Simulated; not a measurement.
## Geometry relaxation of CH$_{4}$NSi

- system: CH$_{4}$NSi, multiplicity 2
- method: wB97X-V/def2-SVP, UKS

Figures and captions count atoms from 1; the log counts them from 0 in places.

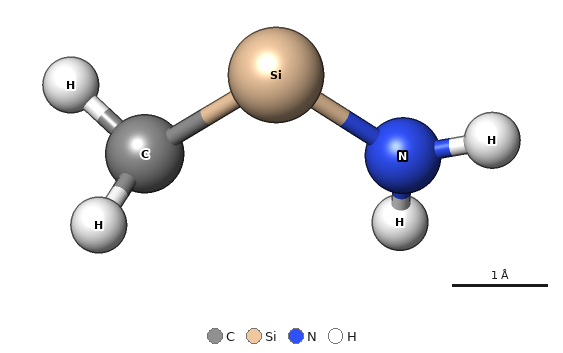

Fig. 1: The input geometry (ball-and-stick view, seen at a tilt).

### Summary

| quantity | value |
| --- | --- |
| outcome | converged |
| total energy | −384.446131 hartree |
| basis functions | 66 |
| largest force | 0.010 eV/Å |
| ⟨S²⟩ | 0.755 |
| SCF solution under orbital rotations | stable |
| dipole moment | 2.27 D |
| hardware | 1 thread of Arm Neoverse V1, 24 GiB of memory available, shared host |
| wall time | 2.4 min |
| peak memory | 0.24 GiB |

### Input file
```yaml
crystal:
  periodic: [false, false, false]
  atoms:
    - {symbol: C, position_ang: [-0.660000, 0.824700, -0.552100]}
    - {symbol: Si, position_ang: [0.963800, 0.653800, 0.427700]}
    - {symbol: "N", position_ang: [0.932200, -1.034400, 0.690700]}
    - {symbol: H, position_ang: [-0.562500, 1.583400, -1.334100]}
    - {symbol: H, position_ang: [-1.431400, 1.195000, 0.135900]}
    - {symbol: H, position_ang: [1.651200, -1.501900, 1.220100]}
    - {symbol: H, position_ang: [0.225200, -1.675700, 0.360300]}
basis:
  gaussian:
    orbitals: def2-SVP
hamiltonian:
  xc: {name: wB97X-V}
magnetization:
  spin_polarized: true
  initial_magnetization: 1
relax: {}
```

Launch command:
```bash
dft run run.yaml --threads 1 --pin off --max-ram 3480MiB --events-out events.jsonl --progress --plain --runs-dir runs
```

### What the program printed
```
The last accepted step is kept in runs//last_step.txt (removed where the run ends without a failure and the disk answers)
Functional definition: wB97X-V
  name "wB97X-V"
  parameter omega = 0.3/bohr
  parameter cx = 0.167
  parameter cx1 = 0.603
  parameter cx2 = 1.194
  parameter css0 = 0.556
  parameter css1 = -0.257
  parameter cos0 = 1.219
  parameter cos1 = -1.850
  parameter b = 6.0
  parameter c = 0.01
  exchange = spin_sum(e_x_unif_sr(omega)*poly(b97_u_x, 1 - cx, cx1, cx2)) + cx*exact_x_sr(omega) + exact_x_lr(omega)
  correlation = spin_sum(e_c_pw_same_spin*poly(b97_u_same, css0, css1))
      + integral(e_c_pw_opposite_spin*poly(b97_u_opposite, cos0, cos1)) + vv10(b, c)
714 factors; integrals over basis functions are off by at most 3.0e-4 eV
247 factors; integrals over basis functions are off by at most 4.9e-7 eV
mean field evaluation 1: about -10454.0927 eV, gradient 3.5e1 eV
mean field evaluation 2: about -10454.3015 eV, gradient 3.6e1 eV
mean field evaluation 4: about -10460.8153 eV, gradient 1.9e0 eV
mean field evaluation 8: about -10460.9471 eV, gradient 2.8e-1 eV
mean field evaluation 16: about -10460.9524 eV, gradient 1.8e-3 eV
mean field -10460.95236878 eV, -384.4329088643 hartree, gradient 8.2e-5 eV, S^2 0.762401; 0 other end points of the search recorded, 0 dependent functions left out
the calculation of the forces begins
reference -10460.95236744 eV, -384.4329088151 hartree; 16, 15 occupied and 50, 51 virtual orbitals, 714 factors
relax step   1: F+E_penalty+E_count = -10460.95236878 eV  Δ(F+E_penalty+E_count) = +0.000e0 eV  max|allowed force component| = 1.276e0 eV/Å  Δτ_max = 0.0000 Å  (36 SCF iters, accepted)
these checks for a lower state are left out or cut short: starts, cluster_reference, orbital_swaps, neighbouring_geometries, increment
714 factors; integrals over basis functions are off by at most 3.8e-4 eV
247 factors; integrals over basis functions are off by at most 4.9e-7 eV
mean field -10461.14225950 eV, -384.4398872197 hartree, gradient 2.0e-5 eV, S^2 0.767195; 0 other end points of the search recorded, 0 dependent functions left out
[... from here on the field's lines of each further geometry are left out, up to the last ...]
relax step   2: F+E_penalty+E_count = -10461.14225950 eV  Δ(F+E_penalty+E_count) = -1.899e-1 eV  max|allowed force component| = 6.253e-1 eV/Å  Δτ_max = 0.1612 Å  (43 SCF iters, accepted)
relax step   3: F+E_penalty+E_count = -10461.19441819 eV  Δ(F+E_penalty+E_count) = -5.216e-2 eV  max|allowed force component| = 1.038e0 eV/Å  Δτ_max = 0.1873 Å  (41 SCF iters, accepted)
relax step   4: F+E_penalty+E_count = -10461.24599989 eV  Δ(F+E_penalty+E_count) = -5.158e-2 eV  max|allowed force component| = 8.870e-1 eV/Å  Δτ_max = 0.1391 Å  (42 SCF iters, accepted)
relax step   5: F+E_penalty+E_count = -10461.25979209 eV  Δ(F+E_penalty+E_count) = -1.379e-2 eV  max|allowed force component| = 6.707e-1 eV/Å  Δτ_max = 0.1637 Å  (45 SCF iters, accepted)
relax step   6: F+E_penalty+E_count = -10461.27776778 eV  Δ(F+E_penalty+E_count) = -1.798e-2 eV  max|allowed force component| = 2.311e-1 eV/Å  Δτ_max = 0.1992 Å  (46 SCF iters, accepted)
relax step   7: F+E_penalty+E_count = -10461.29681962 eV  Δ(F+E_penalty+E_count) = -1.905e-2 eV  max|allowed force component| = 2.320e-1 eV/Å  Δτ_max = 0.1003 Å  (41 SCF iters, accepted)
relax step   8: F+E_penalty+E_count = -10461.30247179 eV  Δ(F+E_penalty+E_count) = -5.652e-3 eV  max|allowed force component| = 2.637e-1 eV/Å  Δτ_max = 0.1036 Å  (42 SCF iters, accepted)
relax step   9: F+E_penalty+E_count = -10461.30876462 eV  Δ(F+E_penalty+E_count) = -6.293e-3 eV  max|allowed force component| = 1.125e-1 eV/Å  Δτ_max = 0.0611 Å  (55 SCF iters, accepted)
relax step  10: F+E_penalty+E_count = -10461.31018047 eV  Δ(F+E_penalty+E_count) = -1.416e-3 eV  max|allowed force component| = 1.755e-1 eV/Å  Δτ_max = 0.0496 Å  (45 SCF iters, accepted)
relax step  11: F+E_penalty+E_count = -10461.31167490 eV  Δ(F+E_penalty+E_count) = -1.494e-3 eV  max|allowed force component| = 4.988e-2 eV/Å  Δτ_max = 0.0423 Å  (43 SCF iters, accepted)
relax step  12: F+E_penalty+E_count = -10461.31192016 eV  Δ(F+E_penalty+E_count) = -2.453e-4 eV  max|allowed force component| = 2.315e-2 eV/Å  Δτ_max = 0.0286 Å  (39 SCF iters, accepted)
relax step  13: F+E_penalty+E_count = -10461.31205579 eV  Δ(F+E_penalty+E_count) = -1.356e-4 eV  max|allowed force component| = 3.932e-2 eV/Å  Δτ_max = 0.0407 Å  (37 SCF iters, accepted)
relax step  14: F+E_penalty+E_count = -10461.31206062 eV  Δ(F+E_penalty+E_count) = -4.834e-6 eV  max|allowed force component| = 2.734e-2 eV/Å  Δτ_max = 0.0052 Å  (37 SCF iters, accepted)
the calculation of the forces begins
reference -10461.31214827 eV, -384.4461305169 hartree; 16, 15 occupied and 50, 51 virtual orbitals, 714 factors
relax step  15: F+E_penalty+E_count = -10461.31214970 eV  Δ(F+E_penalty+E_count) = -8.909e-5 eV  max|allowed force component| = 8.602e-3 eV/Å  Δτ_max = 0.0046 Å  (35 SCF iters, accepted)
714 factors; integrals over basis functions are off by at most 4.6e-4 eV
247 factors; integrals over basis functions are off by at most 4.7e-7 eV
mean field evaluation 128: about -10461.1063 eV, gradient 1.6e0 eV
```

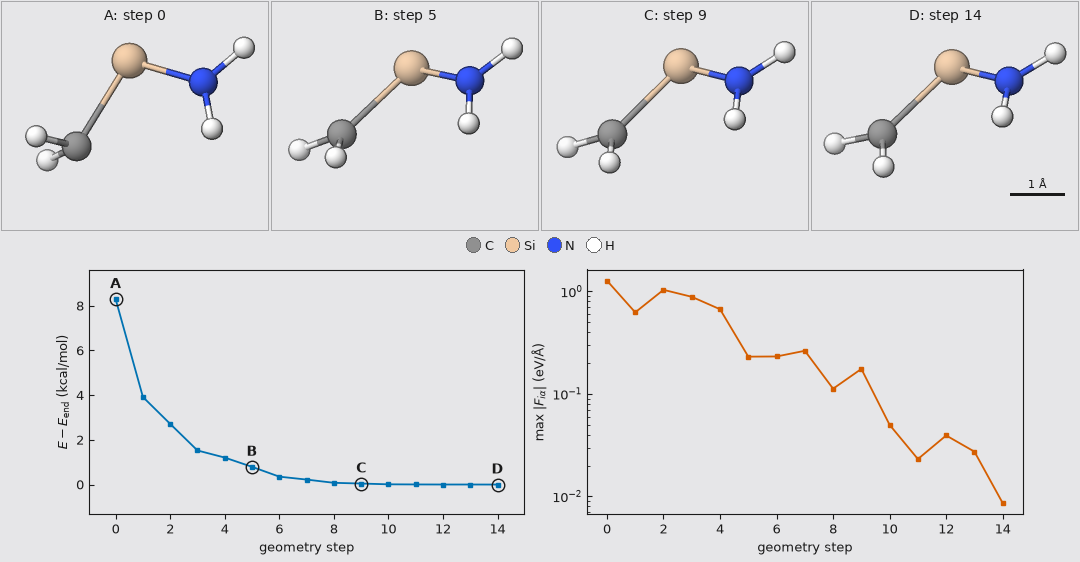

Fig. 2: Frames of the relaxation (ball-and-stick view, seen at a tilt) above the curves, on which the letters mark them (the first geometry is step 0 here and step 1 in the log).

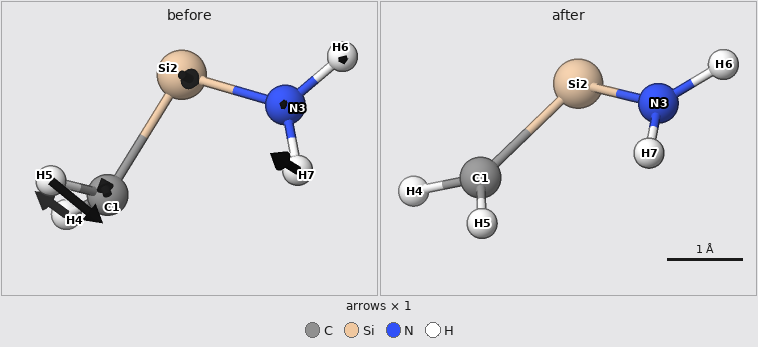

Fig. 3: Before (left) and after (right) the relaxation, at one scale (ball-and-stick view, seen at a tilt). The black arrows give the displacements, at true length. After 14 geometry steps the energy has fallen by 8.30 kcal/mol. The largest force component goes from 1.3 to 0.0086 eV/Å. The atom that moves furthest after the best rigid fit is H5 (0.90 Å). Largest moves by element: H 0.90 Å, Si 0.46 Å, C 0.28 Å, N 0.09 Å. Among the contacts that change: C1–Si2 1.904 → 1.879 Å, Si2–N3 1.709 → 1.726 Å, N3–H6 1.008 → 1.016 Å, C1–H4 1.094 → 1.100 Å. Among the angles that change: Si2–C1–H5 107.9° → 125.3°, Si2–C1–H4 110.7° → 121.8°, H4–C1–H5 106.1° → 112.9°. (Atoms are counted from 1 in the order of the input.)

```
mean field -10461.31214970 eV, -384.4461305696 hartree, gradient 2.1e-5 eV, S^2 0.755166; 3 other end points of the search recorded, 0 dependent functions left out
the calculation of the forces begins
reference -10461.31214827 eV, -384.4461305169 hartree; 16, 15 occupied and 50, 51 virtual orbitals, 714 factors
Total energy: -10461.31214827 eV, -384.4461305169 hartree
Atom 0 at    -0.484835     1.023709    -0.484362 Å, force    -0.004642     0.000091     0.004662 eV/Å
Atom 1 at     1.258242     0.565121     0.046728 Å, force    -0.001841    -0.008602     0.004400 eV/Å
Atom 2 at     0.879507    -0.967534     0.744398 Å, force     0.002278     0.004723    -0.007380 eV/Å
Atom 3 at    -0.701166     1.962005    -1.016062 Å, force     0.004350    -0.008507     0.003145 eV/Å
Atom 4 at    -1.387856     0.419780    -0.295027 Å, force     0.002438     0.002280    -0.003562 eV/Å
Atom 5 at     1.594483    -1.556061     1.162998 Å, force    -0.005084     0.006289    -0.002933 eV/Å
Atom 6 at    -0.039874    -1.402120     0.789828 Å, force     0.002501     0.003727     0.001668 eV/Å
Dipole moment:    -0.304235    -0.343357     0.115941 e Å
```

### Trajectory as extended XYZ (Å, eV, eV/Å), 15 frames, from step=1 to step=15
```
7
Properties=species:S:1:pos:R:3:forces:R:3 step=1 energy=-10460.95237
C    -0.6600    0.8247   -0.5521    1.2760   0.9346   0.9145
Si    0.9638    0.6538    0.4277   -0.7526  -0.4203  -0.6052
N     0.9322   -1.0344    0.6907    0.3125   0.1304   0.2274
H    -0.5625    1.5834   -1.3341   -0.2340  -0.0226  -0.6906
H    -1.4314    1.1950    0.1359   -0.6464  -0.2637   0.0830
H     1.6512   -1.5019    1.2201    0.2694  -0.2402   0.2459
H     0.2252   -1.6757    0.3603   -0.2250  -0.1182  -0.1750
7
Properties=species:S:1:pos:R:3:forces:R:3 step=2 energy=-10461.14226
C    -0.6067    0.9718   -0.5133   -0.2226   0.6081   0.3825
Si    1.0164    0.6084    0.3982   -0.3487   0.2424  -0.3465
N     0.9522   -1.0728    0.7317   -0.2059   0.0351  -0.1348
H    -0.6428    1.6330   -1.4200    0.1700  -0.4854   0.4864
H    -1.5255    1.1694    0.1169    0.6253  -0.3843  -0.4491
H     1.6713   -1.5496    1.2661    0.0631   0.0266   0.0219
H     0.2538   -1.7153    0.3690   -0.0812  -0.0426   0.0398
7
Properties=species:S:1:pos:R:3:forces:R:3 step=3 energy=-10461.19442
C    -0.5466    1.0055   -0.4949   -0.9263   0.2130   0.5664
Si    1.0733    0.6368    0.3816   -0.0804   0.1579  -0.3273
N     0.9386   -1.0419    0.7162   -0.4487  -0.2581  -0.0641
H    -0.6281    1.6553   -1.3970    0.1388  -0.2660   0.4070
H    -1.5321    0.9847    0.0869    1.0377  -0.1047  -0.6708
H     1.6647   -1.5562    1.2101   -0.0823   0.0632  -0.0002
H     0.1488   -1.6392    0.4456    0.3612   0.1946   0.0889
7
Properties=species:S:1:pos:R:3:forces:R:3 step=4 energy=-10461.24600
C    -0.5194    1.0168   -0.4853   -0.8337  -0.0413   0.4553
Si    1.1311    0.6374    0.2979   -0.0586   0.0029  -0.1083
N     0.9089   -1.0160    0.7269   -0.2217  -0.1225  -0.0727
H    -0.6451    1.6960   -1.3494    0.0605  -0.0949   0.2088
H    -1.4922    0.8517    0.0796    0.8870   0.0758  -0.5803
H     1.6150   -1.5392    1.2397   -0.0571   0.0300  -0.0506
H     0.1203   -1.6017    0.4390    0.2236   0.1501   0.1477
7
Properties=species:S:1:pos:R:3:forces:R:3 step=5 energy=-10461.25979
C    -0.5060    1.0204   -0.5114   -0.3532   0.0249   0.2398
Si    1.1466    0.6129    0.2325    0.0535  -0.0245  -0.0253
N     0.8479   -0.9897    0.8109    0.6707  -0.2489  -0.1078
H    -0.6458    1.8082   -1.2703    0.0376  -0.0990   0.0677
H    -1.4553    0.7235   -0.0152    0.2104   0.0499  -0.2180
H     1.6521   -1.5308    1.1578   -0.5360   0.2663  -0.0096
H     0.0791   -1.5996    0.5442   -0.0830   0.0313   0.0532
7
Properties=species:S:1:pos:R:3:forces:R:3 step=6 energy=-10461.27777
C    -0.5015    1.0299   -0.4698    0.0980  -0.1140  -0.2265
Si    1.2348    0.5729    0.0584    0.0936   0.0917   0.2311
N     0.8963   -0.9785    0.7364   -0.2041  -0.0956  -0.0852
H    -0.6824    1.8911   -1.1302   -0.0449  -0.0043   0.0392
H    -1.4238    0.5520   -0.1049   -0.0319   0.0233   0.0376
H     1.5562   -1.5195    1.2882    0.1228   0.0377  -0.1583
H     0.0389   -1.5031    0.5705   -0.0334   0.0612   0.1621
7
Properties=species:S:1:pos:R:3:forces:R:3 step=7 energy=-10461.29682
C    -0.4814    0.9928   -0.4834    0.0710   0.2320  -0.0540
Si    1.2629    0.6024    0.0950   -0.2206  -0.1141   0.0506
N     0.8864   -0.9608    0.7242   -0.0357  -0.0935   0.0376
H    -0.6891    1.8730   -1.1113   -0.0386  -0.0449  -0.0129
H    -1.3996    0.5020   -0.1161    0.0725  -0.0218  -0.0363
H     1.5536   -1.5369    1.2307    0.0059  -0.0019  -0.0850
H    -0.0143   -1.4276    0.6095    0.1455   0.0442   0.1000
7
Properties=species:S:1:pos:R:3:forces:R:3 step=8 energy=-10461.30247
C    -0.4891    1.0304   -0.4647   -0.0866   0.0452  -0.1388
Si    1.2216    0.6174    0.1595    0.2020  -0.0426   0.0302
N     0.8849   -0.9713    0.7472    0.1251  -0.1201   0.0461
H    -0.6758    1.8559   -1.1695    0.0434  -0.0030   0.0805
H    -1.4149    0.5285   -0.1488   -0.0919  -0.0499   0.0498
H     1.6073   -1.5739    1.1502   -0.2637   0.2268  -0.0911
H    -0.0154   -1.4422    0.6747    0.0717  -0.0563   0.0234
7
Properties=species:S:1:pos:R:3:forces:R:3 step=9 energy=-10461.30876
C    -0.4891    1.0186   -0.4859   -0.1125   0.0650  -0.0214
Si    1.2352    0.5993    0.1164    0.0600  -0.0691   0.0299
N     0.8890   -0.9754    0.7377   -0.0014  -0.0155   0.0162
H    -0.6835    1.8968   -1.1247    0.0221  -0.0980   0.0663
H    -1.4149    0.5095   -0.1624    0.0687   0.0291  -0.0397
H     1.5940   -1.5572    1.1885   -0.0925   0.1054  -0.0752
H    -0.0123   -1.4467    0.6790    0.0557  -0.0167   0.0239
7
Properties=species:S:1:pos:R:3:forces:R:3 step=10 energy=-10461.31018
C    -0.4899    1.0227   -0.4823    0.0092  -0.0250  -0.0045
Si    1.2406    0.5777    0.0892    0.0657   0.1755  -0.0449
N     0.8810   -0.9711    0.7420   -0.0789  -0.1179   0.0156
H    -0.6811    1.9195   -1.0879   -0.0198   0.0219  -0.0134
H    -1.4109    0.4844   -0.2050   -0.0081  -0.0022  -0.0013
H     1.5967   -1.5410    1.1810    0.0319  -0.0510   0.0207
H    -0.0180   -1.4474    0.7114    0.0000  -0.0012   0.0278
7
Properties=species:S:1:pos:R:3:forces:R:3 step=11 energy=-10461.31168
C    -0.4867    1.0236   -0.4824   -0.0232  -0.0212   0.0061
Si    1.2485    0.5798    0.0781    0.0315   0.0155  -0.0020
N     0.8816   -0.9699    0.7400   -0.0386  -0.0499   0.0178
H    -0.6899    1.9328   -1.0657   -0.0073   0.0183  -0.0080
H    -1.4010    0.4579   -0.2363    0.0123   0.0047  -0.0052
H     1.5944   -1.5521    1.1712    0.0010   0.0131  -0.0085
H    -0.0285   -1.4272    0.7436    0.0244   0.0195  -0.0003
7
Properties=species:S:1:pos:R:3:forces:R:3 step=12 energy=-10461.31192
C    -0.4859    1.0233   -0.4826    0.0232   0.0225  -0.0097
Si    1.2549    0.5739    0.0668   -0.0199   0.0148  -0.0123
N     0.8813   -0.9690    0.7420   -0.0099  -0.0046   0.0003
H    -0.6965    1.9441   -1.0468    0.0127  -0.0120   0.0115
H    -1.3957    0.4424   -0.2598   -0.0087  -0.0183   0.0065
H     1.5937   -1.5551    1.1676    0.0088   0.0002   0.0013
H    -0.0333   -1.4147    0.7614   -0.0063  -0.0025   0.0024
7
Properties=species:S:1:pos:R:3:forces:R:3 step=13 energy=-10461.31206
C    -0.4843    1.0229   -0.4845    0.0003   0.0152   0.0073
Si    1.2596    0.5665    0.0505   -0.0393   0.0017  -0.0167
N     0.8791   -0.9678    0.7420   -0.0272  -0.0067   0.0046
H    -0.7009    1.9606   -1.0182    0.0063  -0.0244   0.0110
H    -1.3881    0.4197   -0.2928    0.0204   0.0106  -0.0081
H     1.5941   -1.5552    1.1610    0.0100  -0.0139   0.0106
H    -0.0410   -1.4019    0.7906    0.0294   0.0175  -0.0086
7
Properties=species:S:1:pos:R:3:forces:R:3 step=14 energy=-10461.31206
C    -0.4852    1.0260   -0.4804   -0.0160  -0.0045  -0.0254
Si    1.2592    0.5649    0.0459   -0.0162  -0.0115   0.0109
N     0.8796   -0.9680    0.7434   -0.0107   0.0056  -0.0042
H    -0.7015    1.9622   -1.0174    0.0076  -0.0273   0.0257
H    -1.3874    0.4176   -0.2972    0.0204   0.0204  -0.0016
H     1.5943   -1.5561    1.1629   -0.0042   0.0032  -0.0069
H    -0.0406   -1.4016    0.7913    0.0191   0.0141   0.0016
7
Properties=species:S:1:pos:R:3:forces:R:3 step=15 energy=-10461.31215
C    -0.4848    1.0237   -0.4844   -0.0046   0.0001   0.0047
Si    1.2582    0.5651    0.0467   -0.0018  -0.0086   0.0044
N     0.8795   -0.9675    0.7444    0.0023   0.0047  -0.0074
H    -0.7012    1.9620   -1.0161    0.0043  -0.0085   0.0031
H    -1.3879    0.4198   -0.2950    0.0024   0.0023  -0.0036
H     1.5945   -1.5561    1.1630   -0.0051   0.0063  -0.0029
H    -0.0399   -1.4021    0.7898    0.0025   0.0037   0.0017
```

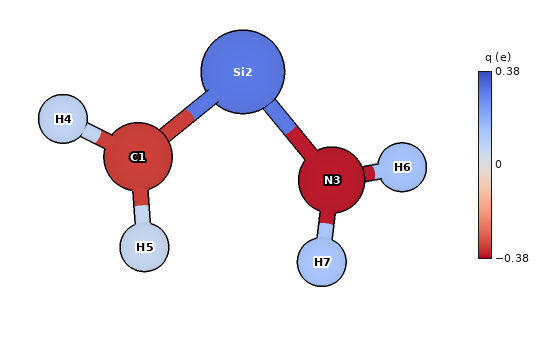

Fig. 4: Mulliken charges, as the colour of each atom (ball-and-stick view, seen at a tilt; atoms are numbered from 1 in the order of the input). By element: C −0.33, Si +0.30, N −0.36 and H +0.06 to +0.14 e.
